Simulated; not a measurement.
# Cl3H3OSi2: molecular dynamics

Purpose: to follow the molecule's vibrations and see whether its bonds hold. The start is relaxed first. Runs: 250 steps of 1 fs under a Nosé-Hoover thermostat at 300 K; 250 steps of 0.25 fs under a Langevin thermostat, set from 400 K to 100 K by a schedule. SMILES of the start: [SiH3]O[Si](Cl)(Cl)Cl.

Method: RKS B3LYP/STO-3G.

**1. The structure to begin with**

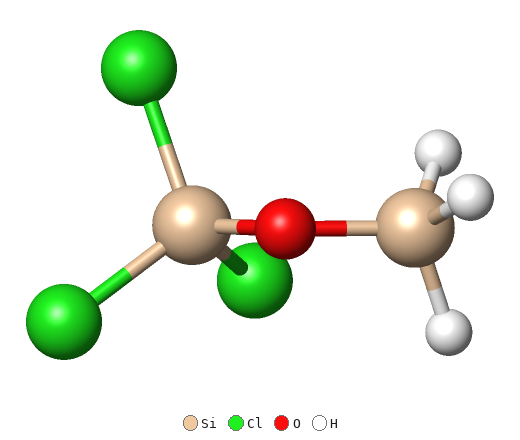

Start, viewed from a chosen angle; silicon light orange, chlorine green, oxygen red, hydrogen white.

Coordinates:

```xyz
9

Si    0.0000    0.0000    0.0000
Cl    0.0000    0.0000    2.1300
Cl    2.0086    0.0000   -0.7093
O    -0.7913    1.3709   -0.5594
Si   -2.4002    1.4263   -1.0396
H    -3.2124    0.6421   -0.1138
H    -2.8620    2.8114   -1.0378
H    -2.5267    0.8736   -2.3850
Cl   -1.0032   -1.7381   -0.7093
```

**2. Preparing the start**

input.yaml

```yaml
crystal:
  periodic: [false, false, false]
  atoms:
    - { symbol: Si, position_ang: [0.0, 0.0, 0.0] }
    - { symbol: Cl, position_ang: [0.0, 0.0, 2.13] }
    - { symbol: Cl, position_ang: [2.0086, 0.0, -0.7093] }
    - { symbol: O, position_ang: [-0.7913, 1.3709, -0.5594] }
    - { symbol: Si, position_ang: [-2.4002, 1.4263, -1.0396] }
    - { symbol: H, position_ang: [-3.2124, 0.6421, -0.1138] }
    - { symbol: H, position_ang: [-2.862, 2.8114, -1.0378] }
    - { symbol: H, position_ang: [-2.5267, 0.8736, -2.385] }
    - { symbol: Cl, position_ang: [-1.0032, -1.7381, -0.7093] }
basis:
  gaussian: { orbitals: STO-3G }
hamiltonian:
  xc: b3lyp
relax:
  f_tol: 0.02
  max_steps: 40
```

Started as:

```console
$ dft run input.yaml --threads 1 --pin off --max-ram 2048MiB --backend cpu --events-out ev --progress --plain --runs-dir out
```

The program printed, cut to the lines that bear on the results:

```text
Warning: RAYON_NUM_THREADS=1 ignored (pool sized by the plan → 1); use --threads N
[...]
Functional definition: B3LYP
[...]
677 factors; integrals over basis functions are off by at most 1.0e-5 eV
[...]
mean field -54803.81881202 eV, -2014.0031939791 hartree, gradient 3.6e-5 eV, S^2 0.000000; 0 other end points of the search recorded, 0 dependent functions left out
[...]
reference -54803.81903092 eV, -2014.0032020236 hartree; 45, 45 occupied and 8, 8 virtual orbitals, 677 factors
relax step   1: F+E_penalty+E_count = -54803.81881202 eV  Δ(F+E_penalty+E_count) = +0.000e0 eV  max|allowed force component| = 1.845e0 eV/Å  Δτ_max = 0.0000 Å  (21 SCF iters, accepted)
[...]
relax step   4: F+E_penalty+E_count = -54803.93100508 eV  Δ(F+E_penalty+E_count) = -6.342e-3 eV  max|allowed force component| = 1.166e-1 eV/Å  Δτ_max = 0.0810 Å  (25 SCF iters, accepted)
[...]
relax step   7: F+E_penalty+E_count = -54803.93542179 eV  Δ(F+E_penalty+E_count) = -1.129e-3 eV  max|allowed force component| = 1.896e-1 eV/Å  Δτ_max = 0.0469 Å  (22 SCF iters, accepted)
[...]
relax step  10: F+E_penalty+E_count = -54803.94333178 eV  Δ(F+E_penalty+E_count) = -9.093e-4 eV  max|allowed force component| = 5.815e-2 eV/Å  Δτ_max = 0.0312 Å  (22 SCF iters, accepted)
[...]
relax step  12: F+E_penalty+E_count = -54803.94498101 eV  Δ(F+E_penalty+E_count) = -5.073e-4 eV  max|allowed force component| = 3.255e-2 eV/Å  Δτ_max = 0.0566 Å  (21 SCF iters, accepted)
[...]
relax step  13: F+E_penalty+E_count = -54803.94539284 eV  Δ(F+E_penalty+E_count) = -4.118e-4 eV  max|allowed force component| = 4.348e-2 eV/Å  Δτ_max = 0.0617 Å  (21 SCF iters, accepted)
[...]
678 factors; integrals over basis functions are off by at most 8.4e-6 eV
```

**3. More of the same log: start relaxed**

Output, continued, cut to the lines that bear on the results:

```text
mean field -54803.94431352 eV, -2014.0078060742 hartree, gradient 6.0e-5 eV, S^2 0.000000; 0 other end points of the search recorded, 0 dependent functions left out
[...]
reference -54803.94453468 eV, -2014.0078142016 hartree; 45, 45 occupied and 8, 8 virtual orbitals, 678 factors
relax step  14: F+E_penalty+E_count = -54803.94431352 eV  Δ(F+E_penalty+E_count) = +1.079e-3 eV  max|allowed force component| = 1.272e-1 eV/Å  Δτ_max = 0.0895 Å  (21 SCF iters, rejected (line search))
[...]
relax step  16: F+E_penalty+E_count = -54803.94665089 eV  Δ(F+E_penalty+E_count) = -5.159e-4 eV  max|allowed force component| = 6.899e-2 eV/Å  Δτ_max = 0.0732 Å  (20 SCF iters, accepted)
[...]
relax step  18: F+E_penalty+E_count = -54803.94715174 eV  Δ(F+E_penalty+E_count) = -2.926e-4 eV  max|allowed force component| = 2.528e-2 eV/Å  Δτ_max = 0.0138 Å  (20 SCF iters, accepted)
[...]
Total energy: -54803.94781096 eV, -2014.0079346027 hartree
Atom 0 at    -0.008157    -0.062339    -0.139730 Å, force    -0.007990    -0.005970    -0.000358 eV/Å
Atom 1 at    -0.492344    -0.368816     1.898727 Å, force     0.002816     0.002333    -0.004180 eV/Å
Atom 2 at     2.055499     0.305049    -0.298878 Å, force    -0.010091    -0.001738     0.002930 eV/Å
Atom 3 at    -0.762065     1.237670    -0.773546 Å, force     0.001816     0.009602    -0.005419 eV/Å
Atom 4 at    -2.449765     1.473492    -0.945418 Å, force     0.001761    -0.004991     0.004163 eV/Å
Atom 5 at    -3.087511     1.405780     0.353192 Å, force     0.005631    -0.000296    -0.009737 eV/Å
Atom 6 at    -2.583025     2.790355    -1.523213 Å, force     0.000383    -0.009579     0.004381 eV/Å
Atom 7 at    -2.994505     0.459941    -1.824732 Å, force     0.002609     0.006016     0.006909 eV/Å
Atom 8 at    -0.465327    -1.854933    -1.170602 Å, force     0.003065     0.004624     0.001311 eV/Å
Dipole moment:    -0.617448     0.492319    -0.252301 e Å
```

Run time: 86 s. Hardware: 1 thread of Arm Neoverse V1, shared host; peak memory 0.15 GiB.

The steps of the relaxation:

```
step  energy from step 1 (eV)  largest force component (eV/Å)
   1                   0.0000                          1.8452
   2                  -0.0875                          0.8932
   3                  -0.1059                          0.1785
   4                  -0.1122                          0.1166
   5                  -0.1142                          0.0672
   6                  -0.1155                          0.1852
   7                  -0.1166                          0.1896
   8                  -0.1223                          0.0198
   9                  -0.1236                          0.0839
  10                  -0.1245                          0.0581
  11                  -0.1257                          0.0336
  12                  -0.1262                          0.0325
  13                  -0.1266                          0.0435
 14x                  -0.1255                          0.1272
  15                  -0.1273                          0.0361
  16                  -0.1278                          0.0690
  17                  -0.1280                          0.0583
  18                  -0.1283                          0.0253
  19                  -0.1285                          0.0236
  20                  -0.1286                          0.0274
  21                  -0.1287                          0.0245
  22                  -0.1287                          0.0184
  23                  -0.1288                          0.0101
```

Step 1 is the start. 1 step was tried and not accepted (14; marked x where the table lists them).

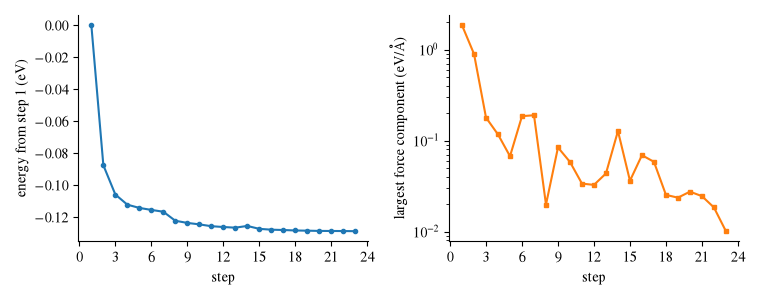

Energy and largest force along the relaxation.

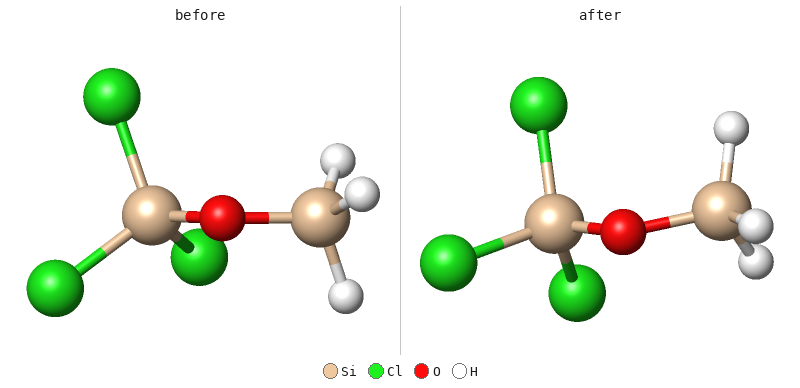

Before and after, at one scale.

After: Bond lengths: Si1–Cl2 2.117 Å, Si1–Cl3 2.102 Å, Si1–O4 1.631 Å, O4–Si5 1.713 Å, Si5–H6 1.448 Å, Si5–H7 1.444 Å, Si5–H8 1.448 Å, Si1–Cl9 2.118 Å. Angles: Cl2–Si1–Cl3 108.8°, Cl2–Si1–O4 112.6°, Cl2–Si1–Cl9 107.3°, Cl3–Si1–O4 106.6°, Cl3–Si1–Cl9 108.8°, O4–Si1–Cl9 112.7°, Si1–O4–Si5 127.2°, O4–Si5–H6 109.7°, O4–Si5–H7 104.9°, O4–Si5–H8 109.6°, H6–Si5–H7 111.1°, H6–Si5–H8 110.2°, H7–Si5–H8 111.1°.

**4. Run 1**

250 steps of 1 fs under a Nosé-Hoover thermostat at 300 K, from the relaxed start.

input.yaml

```yaml
crystal:
  periodic: [false, false, false]
  atoms:
    - { symbol: Si, position_ang: [-0.008157, -0.062339, -0.13973] }
    - { symbol: Cl, position_ang: [-0.492344, -0.368816, 1.898727] }
    - { symbol: Cl, position_ang: [2.055499, 0.305049, -0.298878] }
    - { symbol: O, position_ang: [-0.762065, 1.23767, -0.773546] }
    - { symbol: Si, position_ang: [-2.449765, 1.473492, -0.945418] }
    - { symbol: H, position_ang: [-3.087511, 1.40578, 0.353192] }
    - { symbol: H, position_ang: [-2.583025, 2.790355, -1.523213] }
    - { symbol: H, position_ang: [-2.994505, 0.459941, -1.824732] }
    - { symbol: Cl, position_ang: [-0.465327, -1.854933, -1.170602] }
basis:
  gaussian: { orbitals: STO-3G }
hamiltonian:
  xc: b3lyp
md:
  timestep: 1.0
  n_steps: 250
  ensemble: nvt_nose_hoover
  temperature: 300.0
  initial_velocities: maxwell_boltzmann
  seed: 248291
  nose_hoover: { tau: 100.0, chain_length: 5 }
```

Started as:

```console
$ dft run input.yaml --threads 1 --pin off --max-ram 2048MiB --backend cpu --events-out ev --progress --plain --runs-dir out
```

The program printed, cut to the lines that bear on the results:

```text
Warning: RAYON_NUM_THREADS=1 ignored (pool sized by the plan → 1); use --threads N
[...]
[... 1 set-up line as earlier in the session ...]
[...]
678 factors; integrals over basis functions are off by at most 8.1e-6 eV
[...]
mean field -54803.94755373 eV, -2014.0079251496 hartree, gradient 2.2e-5 eV, S^2 0.000000; 0 other end points of the search recorded, 0 dependent functions left out
[...]
reference -54803.94777238 eV, -2014.0079331849 hartree; 45, 45 occupied and 8, 8 virtual orbitals, 678 factors
md step     0: t =     0.00 fs  T =   300.0 K  F+E_penalty+E_count = -54803.94755373 eV  E_kin = 0.271446 eV  conserved = -54803.67610773 eV  (21 SCF iters)
[...]
md step    18: t =    18.00 fs  T =   196.3 K  F+E_penalty+E_count = -54803.85189616 eV  E_kin = 0.177644 eV  conserved = -54803.67575708 eV  (22 SCF iters)
[...]
md step    36: t =    36.00 fs  T =    98.2 K  F+E_penalty+E_count = -54803.75813618 eV  E_kin = 0.088819 eV  conserved = -54803.67523178 eV  (23 SCF iters)
[...]
md step    54: t =    54.00 fs  T =   120.6 K  F+E_penalty+E_count = -54803.76691221 eV  E_kin = 0.109082 eV  conserved = -54803.67480934 eV  (20 SCF iters)
[...]
md step    72: t =    72.00 fs  T =   133.9 K  F+E_penalty+E_count = -54803.75828380 eV  E_kin = 0.121187 eV  conserved = -54803.67472104 eV  (20 SCF iters)
md step    73: t =    73.00 fs  T =   141.7 K  F+E_penalty+E_count = -54803.76471707 eV  E_kin = 0.128197 eV  conserved = -54803.67502560 eV  (23 SCF iters)
md step    74: t =    74.00 fs  T =   153.5 K  F+E_penalty+E_count = -54803.77469935 eV  E_kin = 0.138908 eV  conserved = -54803.67525675 eV  (23 SCF iters)
```

**5. The log goes on: dynamics from the start**

Output, continued, cut to the lines that bear on the results:

```text
md step    75: t =    75.00 fs  T =   165.6 K  F+E_penalty+E_count = -54803.78462370 eV  E_kin = 0.149853 eV  conserved = -54803.67528947 eV  (23 SCF iters)
[...]
md step    99: t =    99.00 fs  T =   100.4 K  F+E_penalty+E_count = -54803.69815712 eV  E_kin = 0.090852 eV  conserved = -54803.67496701 eV  (23 SCF iters)
[...]
md step   123: t =   123.00 fs  T =   305.1 K  F+E_penalty+E_count = -54803.84668956 eV  E_kin = 0.276030 eV  conserved = -54803.67571328 eV  (22 SCF iters)
[...]
md step   147: t =   147.00 fs  T =   241.6 K  F+E_penalty+E_count = -54803.74949737 eV  E_kin = 0.218595 eV  conserved = -54803.67511972 eV  (22 SCF iters)
[...]
md step   171: t =   171.00 fs  T =   264.6 K  F+E_penalty+E_count = -54803.75093808 eV  E_kin = 0.239377 eV  conserved = -54803.67558792 eV  (23 SCF iters)
md step   172: t =   172.00 fs  T =   258.2 K  F+E_penalty+E_count = -54803.74438582 eV  E_kin = 0.233607 eV  conserved = -54803.67574929 eV  (23 SCF iters)
```

**6. The log goes on: dynamics from the start**

The log, continued, cut to the lines that bear on the results:

```text
md step   173: t =   173.00 fs  T =   236.7 K  F+E_penalty+E_count = -54803.72377079 eV  E_kin = 0.214179 eV  conserved = -54803.67543940 eV  (23 SCF iters)
[...]
md step   192: t =   192.00 fs  T =   291.1 K  F+E_penalty+E_count = -54803.75911354 eV  E_kin = 0.263414 eV  conserved = -54803.67491035 eV  (23 SCF iters)
[...]
md step   211: t =   211.00 fs  T =   293.1 K  F+E_penalty+E_count = -54803.74517856 eV  E_kin = 0.265171 eV  conserved = -54803.67445778 eV  (23 SCF iters)
[...]
md step   230: t =   230.00 fs  T =   234.5 K  F+E_penalty+E_count = -54803.67885258 eV  E_kin = 0.212162 eV  conserved = -54803.67428472 eV  (22 SCF iters)
[...]
md step   249: t =   249.00 fs  T =   244.8 K  F+E_penalty+E_count = -54803.67406386 eV  E_kin = 0.221501 eV  conserved = -54803.67427725 eV  (26 SCF iters)
[...]
Total energy: -54803.70049467 eV, -2013.9988458968 hartree
Atom 0 at    -0.048970    -0.170563    -0.258455 Å, force    -0.070332     0.080420    -0.067812 eV/Å
Atom 1 at    -0.644595    -0.229430     1.765578 Å, force    -0.021500    -0.326033     0.299297 eV/Å
Atom 2 at     1.983106     0.376988    -0.327921 Å, force     0.046533    -0.140469    -0.101644 eV/Å
Atom 3 at    -0.841307     1.098464    -0.911474 Å, force     0.276652    -0.966961    -0.599103 eV/Å
Atom 4 at    -2.397649     1.722553    -0.662459 Å, force     0.103080     1.178918    -0.661352 eV/Å
Atom 5 at    -3.222282     0.940139     0.198104 Å, force    -0.278043    -0.448639     0.262978 eV/Å
Atom 6 at    -2.095713     3.007711    -0.096377 Å, force    -0.180517     0.216149     0.388300 eV/Å
Atom 7 at    -3.038649     2.023139    -1.942101 Å, force     0.209763    -0.533953     0.225940 eV/Å
Atom 8 at    -0.222643    -2.152399    -1.109099 Å, force    -0.085635     0.940569     0.253396 eV/Å
Dipole moment:    -0.653968     0.400637    -0.268591 e Å
```

Run time: 14 min. Hardware: 1 thread of Arm Neoverse V1, shared host; peak memory 0.15 GiB.

**7. What the atoms did**

The trajectory, every 13 steps (energies from step 0):

```
time (fs)  T (K)  potential energy change (meV/atom)  conserved energy change (meV/atom)
      0.0    300                                 0.0                                0.00
     13.0    172                                13.0                                0.06
     26.0    116                                19.0                                0.09
     39.0    113                                19.6                                0.12
     52.0    125                                19.5                                0.15
     65.0    249                                 8.6                                0.08
     78.0    199                                15.1                                0.08
     91.0    137                                23.2                                0.09
    104.0    184                                19.9                                0.08
    117.0    143                                26.5                                0.16
    130.0    264                                17.2                                0.12
    143.0    259                                19.7                                0.12
    156.0    195                                27.7                                0.14
    169.0    246                                23.6                                0.13
    182.0    133                                35.9                                0.22
    195.0    254                                25.0                                0.16
    208.0    289                                22.5                                0.12
    221.0    237                                28.9                                0.10
    234.0    319                                21.6                                0.04
    247.0    201                                34.6                                0.16
    250.0    274                                27.5                                0.16
```

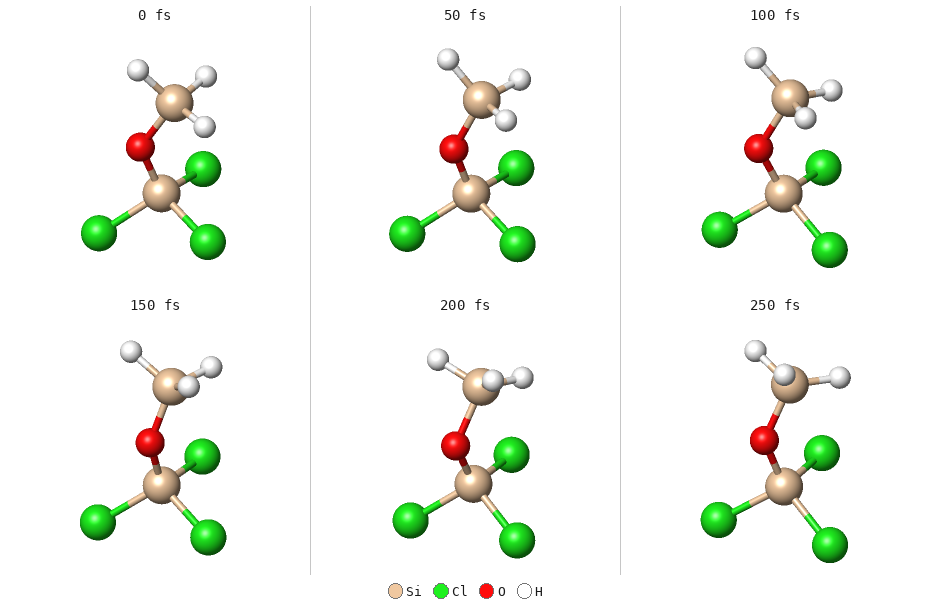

Six frames of the run, seen from a free direction. Sticks join atoms within a bonding distance in each frame.

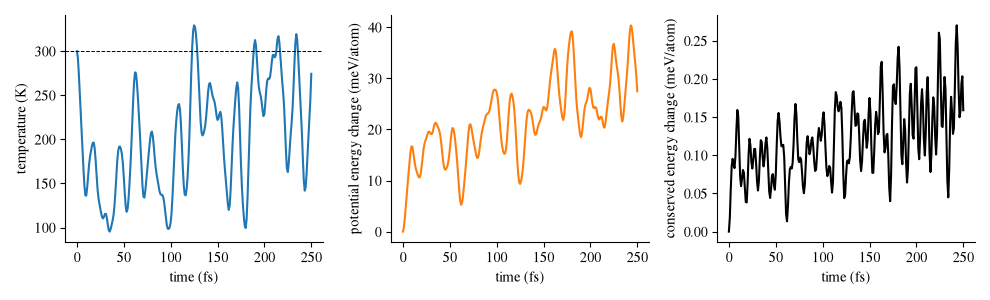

Time series of the run, each on its own scale. The dashed line is the set temperature.

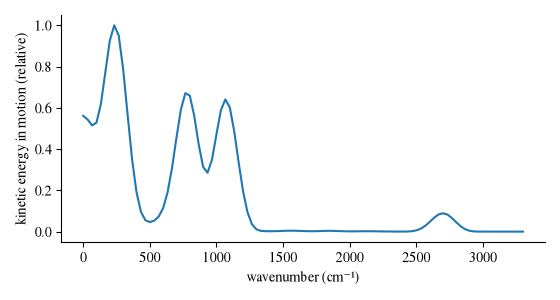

Power spectrum of the mass-weighted velocities; a run of 250 fs resolves no finer than about 270 cm⁻¹.

Maxima of the velocity power spectrum (cm⁻¹, relative height; resolution about 270 cm⁻¹): 230 (100), 770 (67), 1070 (64).

**8. Positions and forces**

Extended XYZ, with forces in eV/Å:

```xyz
9
time_fs=31.0 T=115 dE=0.1720
Si    0.031   -0.055   -0.110   -0.394   -0.164   -0.365
Cl   -0.571   -0.404    1.905    0.329    0.185   -0.146
Cl    2.116    0.320   -0.368   -0.704    0.001    0.264
O    -0.823    1.143   -0.806    0.253   -0.267    0.146
Si   -2.480    1.538   -0.937    0.315    0.647    0.225
H    -3.174    1.422    0.340    0.190   -0.117   -0.186
H    -2.318    2.931   -1.301   -0.420   -0.031   -0.036
H    -3.201    0.818   -1.974    0.298   -0.149    0.101
Cl   -0.425   -1.863   -1.125    0.133   -0.106   -0.002
9
time_fs=62.0 T=276 dE=0.0473
Si   -0.022   -0.086   -0.144    0.121    0.329    0.121
Cl   -0.577   -0.397    1.878    0.126    0.123    0.008
Cl    2.026    0.336   -0.380    0.025    0.011    0.195
O    -0.780    1.183   -0.810    0.355    0.004    0.043
Si   -2.419    1.588   -0.896   -0.381    0.038   -0.361
H    -3.087    1.228    0.326   -0.119   -0.031    0.224
H    -2.495    3.013   -1.137    0.101   -0.057    0.066
H    -2.996    0.868   -2.012   -0.038   -0.005    0.032
Cl   -0.359   -1.919   -1.093   -0.190   -0.413   -0.328
9
time_fs=94.0 T=120 dE=0.2273
Si   -0.064   -0.108   -0.184   -0.193    0.059   -0.344
Cl   -0.550   -0.356    1.854   -0.140   -0.038    0.114
Cl    1.952    0.358   -0.339    0.809   -0.025   -0.002
O    -0.729    1.257   -0.830    0.269   -0.234    0.188
Si   -2.394    1.639   -0.848   -0.625   -0.966    0.255
H    -2.975    1.039    0.361    0.000    0.449   -0.385
H    -2.672    3.055   -0.981    0.403   -0.047    0.151
H    -2.875    0.934   -2.009   -0.362    0.035   -0.148
Cl   -0.323   -2.035   -1.113   -0.161    0.767    0.172
9
time_fs=125.0 T=329 dE=0.0840
Si   -0.029   -0.145   -0.220   -0.225    0.929    0.341
Cl   -0.549   -0.318    1.831   -0.023   -0.134   -0.005
Cl    2.020    0.363   -0.288   -0.117   -0.135   -0.142
O    -0.822    1.129   -0.872    0.248   -0.543   -0.105
Si   -2.444    1.659   -0.816    0.285    0.116   -0.782
H    -3.088    1.187    0.371   -0.256   -0.159    0.353
H    -2.336    3.097   -0.849   -0.051    0.093    0.154
H    -3.145    1.241   -2.028    0.184   -0.122    0.347
Cl   -0.336   -2.021   -1.122   -0.045   -0.046   -0.159
9
time_fs=156.0 T=195 dE=0.2497
Si   -0.002   -0.092   -0.188   -0.110   -0.448   -0.423
Cl   -0.562   -0.302    1.830    0.005    0.057    0.268
Cl    2.087    0.340   -0.263   -0.671    0.048   -0.099
O    -0.951    0.920   -1.011    0.632   -0.306   -0.046
Si   -2.451    1.645   -0.786    0.003    1.253    0.829
H    -3.133    1.243    0.461    0.392    0.044   -0.619
H    -2.032    3.041   -0.741   -0.492   -0.094    0.200
H    -3.297    1.487   -1.936   -0.041   -0.410   -0.218
Cl   -0.352   -1.957   -1.141    0.281   -0.145    0.108
9
time_fs=188.0 T=292 dE=0.1838
Si   -0.033   -0.111   -0.200   -0.496    0.209   -0.304
Cl   -0.568   -0.274    1.865    0.017    0.092   -0.442
Cl    2.025    0.328   -0.263   -0.009    0.151   -0.046
O    -0.917    0.913   -1.158    0.222    0.302    0.847
Si   -2.414    1.664   -0.725    0.087   -0.029   -1.365
H    -2.935    1.008    0.425   -0.358   -0.158    0.540
H    -2.275    3.092   -0.546    0.291   -0.029    0.239
H    -3.256    1.485   -1.909    0.171   -0.102    0.443
Cl   -0.304   -1.965   -1.154    0.076   -0.436    0.089
9
time_fs=219.0 T=265 dE=0.2339
Si   -0.086   -0.167   -0.243    0.205    0.471   -0.010
Cl   -0.579   -0.226    1.810   -0.241   -0.221    0.115
Cl    1.933    0.347   -0.280    0.689    0.053   -0.124
O    -0.833    1.050   -1.043    0.439   -0.143    0.171
Si   -2.362    1.692   -0.676   -1.106   -0.543    0.217
H    -2.945    0.809    0.356    0.069    0.692   -0.436
H    -2.404    3.104   -0.322    0.488   -0.283    0.191
H    -3.068    1.571   -1.921   -0.305   -0.067   -0.156
Cl   -0.239   -2.069   -1.143   -0.238    0.041    0.033
9
time_fs=250.0 T=274 dE=0.2473
Si   -0.049   -0.171   -0.259   -0.070    0.080   -0.068
Cl   -0.645   -0.229    1.766   -0.021   -0.326    0.299
Cl    1.983    0.377   -0.328    0.046   -0.141   -0.102
O    -0.841    1.099   -0.911    0.277   -0.967   -0.599
Si   -2.398    1.723   -0.662    0.103    1.179   -0.661
H    -3.222    0.940    0.198   -0.278   -0.449    0.263
H    -2.096    3.008   -0.096   -0.180    0.216    0.388
H    -3.039    2.023   -1.942    0.210   -0.534    0.226
Cl   -0.223   -2.152   -1.109   -0.086    0.941    0.253
```

On run 1: Against a set 300 K the second half averages 232 K with a spread of 56 K; 26 meV/atom has gone into potential energy, and a thermostat that acts over some 100 fs has not made it up in 250 fs. The conserved energy strays from its start by at most 0.27 meV/atom, 1.3 % of the mean kinetic energy, so a step of 1 fs is short enough over this time. The bonding pattern survives the run.

(Part 1 of 2 ends here.)
